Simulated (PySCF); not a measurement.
# Run report: C4H12BO (charge −1), NMR shielding calculation

- system: C4H12BO, charge −1, SMILES CCC[BH2-]OC
- method: GIAO PBE0/pcSseg-1 NMR shielding, non-relativistic, gas phase (PySCF 2.14.0)

The geometry comes from this level: GFN2-xTB. Figures and captions count atoms from 1; the log counts them from 0 in places.

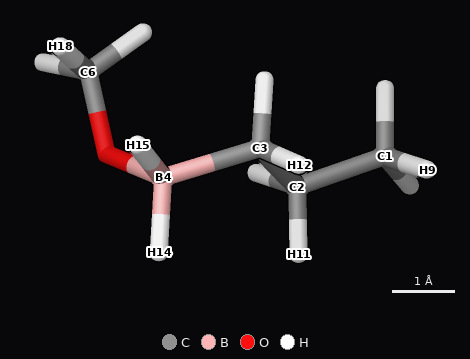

Figure 1. The input geometry (stick view, seen at a tilt; atoms are numbered from 1 in the order of the input).

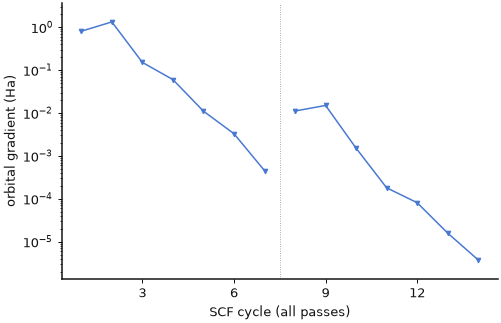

Figure 2. Convergence of the self-consistent field: orbital gradient against the SCF cycle. The dotted line marks the change from a coarse to the final integration grid. The first 7 cycles use a coarse grid, the final grid takes over at cycle 8, and the field converges after 14 cycles in all.

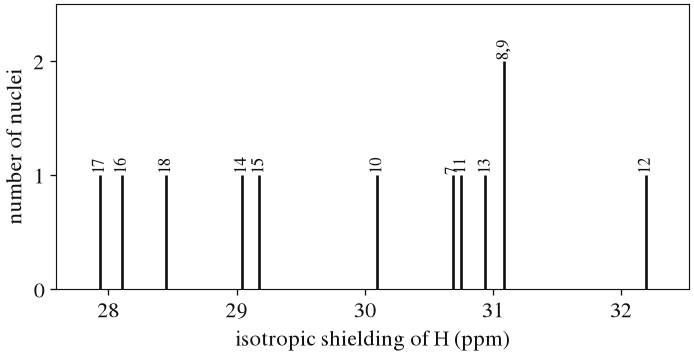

Figure 3. Isotropic shieldings of the hydrogen nuclei in this fixed geometry, labelled by atom number; shielding grows to the right, so chemical shift grows to the left. The least shielded is H17 (27.9 ppm), the most shielded H12 (32.2 ppm).

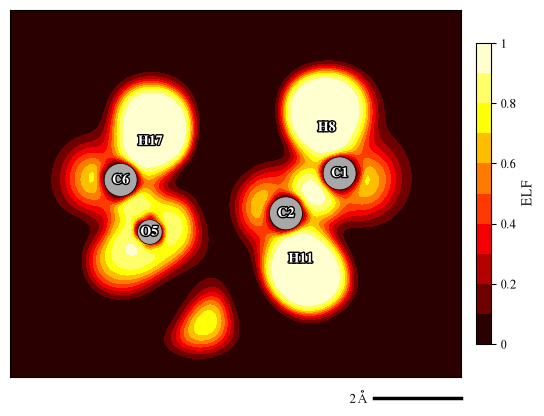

Figure 4. Electron localisation function on the plane of atoms O5, C6 and H17. Grey discs, where drawn, cover atomic cores. C–C (1.53 Å): the ELF peaks at about 0.95 between the atoms (a shared electron pair).

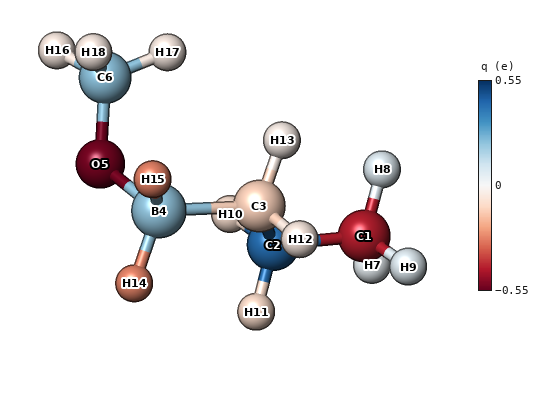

Figure 5. ESP-fitted charges, as the colour of each atom (ball-and-stick view, seen at a tilt; atoms are numbered from 1 in the order of the input). By element: C −0.43 to +0.42, B +0.22, O −0.53 and H −0.27 to +0.07 e.

The input that produced these results follows, with the program's output.

Input file:
```
{"job": {"kind": "nmr", "xc": "PBE0", "basis": "pcSseg-1"}, "charge": -1, "multiplicity": 1}
C     -2.401085     1.021235    -0.413456
C     -1.346545    -0.036421    -0.079284
C     -0.286315    -0.201794    -1.159576
B      0.900606    -1.284505    -0.737104
O      1.625697    -0.857878     0.535698
C      2.477682     0.201956     0.395376
H     -3.150545     1.105463     0.377438
H     -1.934498     1.998108    -0.544395
H     -2.912559     0.767525    -1.342887
H     -0.849054     0.229792     0.856091
H     -1.842917    -0.997726     0.081087
H     -0.773589    -0.530976    -2.086750
H      0.142234     0.784877    -1.376180
H      0.416139    -2.365946    -0.479835
H      1.712527    -1.377768    -1.658362
H      3.004014     0.373203     1.350500
H      1.964368     1.146819     0.127525
H      3.245081     0.030355    -0.387064
```

The first line tells a small driver script what to run in PySCF; the rest is the geometry in Å.

Run as:
```bash
OMP_NUM_THREADS=1 python <driver script> task.json out
```

The program's output:
```
coarse grid: 13960 points
cycle   1  E = -259.2013541255  dE =  3.168e-01  |g| = 8.104e-01  |ddm| = 3.416e+00
cycle   2  E = -258.9759857790  dE =  2.254e-01  |g| = 1.334e+00  |ddm| = 3.732e+00
cycle   3  E = -259.3667431051  dE = -3.908e-01  |g| = 1.516e-01  |ddm| = 2.753e+00
cycle   4  E = -259.3708555441  dE = -4.112e-03  |g| = 6.015e-02  |ddm| = 1.754e-01
cycle   5  E = -259.3716754447  dE = -8.199e-04  |g| = 1.105e-02  |ddm| = 6.369e-02
cycle   6  E = -259.3717037210  dE = -2.828e-05  |g| = 3.294e-03  |ddm| = 1.314e-02
cycle   7  E = -259.3717064015  dE = -2.680e-06  |g| = 4.533e-04  |ddm| = 3.590e-03
final grid: 131712 points
cycle   8  E = -259.4170776905  dE = -4.951e-05  |g| = 1.115e-02  |ddm| = 2.990e-02
cycle   9  E = -259.4170581178  dE =  1.957e-05  |g| = 1.503e-02  |ddm| = 2.069e-02
cycle  10  E = -259.4171046640  dE = -4.655e-05  |g| = 1.513e-03  |ddm| = 1.244e-02
cycle  11  E = -259.4171051522  dE = -4.882e-07  |g| = 1.804e-04  |ddm| = 2.022e-03
cycle  12  E = -259.4171051582  dE = -6.003e-09  |g| = 8.105e-05  |ddm| = 2.656e-04
cycle  13  E = -259.4171051598  dE = -1.603e-09  |g| = 1.584e-05  |ddm| = 8.074e-05
cycle  14  E = -259.4171051598  dE = -5.730e-11  |g| = 3.748e-06  |ddm| = 1.698e-05
converged SCF energy = -259.4171051598

GIAO shielding tensors (ppm)
atom      isotropic    diamagn.    paramagn.     s11        s22        s33       span
  0 C      163.062     246.698     -83.636    147.573    154.899    186.714     39.141
  1 C      158.488     246.662     -88.173    142.806    164.106    168.552     25.745
  2 C      158.805     247.745     -88.940    137.823    150.960    187.632     49.809
  3 B      108.011     181.856     -73.844     91.835    101.151    131.047     39.212
  4 O      338.204     395.611     -57.407    285.575    356.363    372.675     87.100
  5 C      127.539     240.114    -112.574     91.710    109.114    181.794     90.083
  6 H       30.686      29.378       1.308     26.101     28.175     37.781     11.680
  7 H       31.080      30.772       0.308     27.631     29.562     36.048      8.417
  8 H       31.091      30.002       1.089     27.805     29.262     36.207      8.402
  9 H       30.097      32.836      -2.740     24.607     31.347     34.337      9.730
 10 H       30.751      32.353      -1.602     25.905     30.506     35.842      9.937
 11 H       32.192      32.796      -0.604     28.263     31.164     37.149      8.886
 12 H       30.942      33.380      -2.438     27.813     30.965     34.049      6.236
 13 H       29.040      30.894      -1.854     25.436     29.572     32.113      6.676
 14 H       29.176      30.324      -1.148     25.292     30.167     32.068      6.776
 15 H       28.103      28.612      -0.508     23.993     25.676     34.641     10.648
 16 H       27.932      30.637      -2.706     23.351     27.026     33.419     10.068
 17 H       28.448      28.389       0.059     24.845     26.354     34.147      9.302
```

Summary:

| quantity | value |
| --- | --- |
| outcome | converged |
| total energy | −259.417105 hartree |
| HOMO | −1.15 eV |
| LUMO | 5.25 eV |
| isotropic shielding, C | 127.5 to 163.1 ppm |
| isotropic shielding, B | 108.0 ppm |
| isotropic shielding, O | 338.2 ppm |
| isotropic shielding, H | 27.9 to 32.2 ppm |
| hardware | 1 CPU thread, shared host |
| wall time | 20 s |
| peak memory | 0.84 GiB |

Hardware used: one thread of Arm Neoverse V2. The machine was shared with other jobs.
